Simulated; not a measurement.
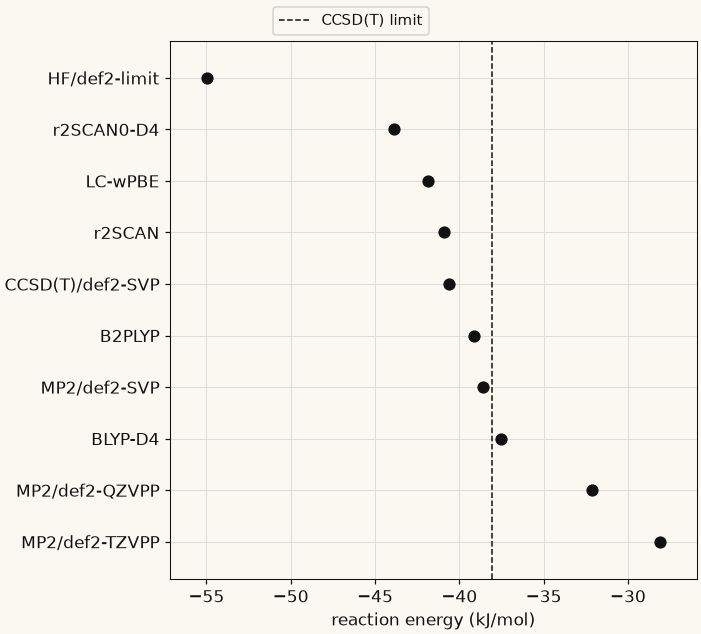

Electronic reaction energy of CH₅BOSe (CB(O)[SeH]) + C₂H₈Sn (C[CH2][SnH3]) → SnH₄Se ([SeH][SnH3]) + C₃H₉BO (CCB(C)O) (SMILES in brackets) at several levels (functionals in def2-TZVPP unless a basis is named), isolated molecules at PBE0-D4 triple-zeta geometries, minima by their frequencies, no zero-point or thermal terms. The line is frozen-core CCSD(T) at the basis limit (MP2 extrapolated from triple and quadruple zeta, plus CCSD(T) less MP2 in a smaller set). B2PLYP holds a correlation term that converges slowly with the basis, so part of the distance to the limit is basis error. No dispersion term is added to LC-wPBE, r2SCAN and B2PLYP. The distance of CCSD(T)/def2-SVP, MP2/def2-SVP, MP2/def2-QZVPP and MP2/def2-TZVPP to the limit includes basis error. Core potentials past Kr. The limit lies 6.4 kJ/mol from CCSD(T)/def2-TZVPP, so the line itself is uncertain by a part of that.

What range do the values span, the line included?

From −55.0 kJ/mol (HF/def2-limit) to −28.1 kJ/mol (MP2/def2-TZVPP).

Which level comes closest to the line (CCSD(T) limit), and which misses most?

Closest MP2/def2-SVP (−38.6 kJ/mol) and BLYP-D4 (−37.5 kJ/mol), against −38.0 kJ/mol; farthest HF/def2-limit (−55.0 kJ/mol).

Caveats: no scalar relativity up to krypton; outer-core shells are correlated without core-valence functions, which makes the correlated values less sure; spin-orbit coupling is left out, and with Sn it can shift these values; one conformer of each flexible molecule.
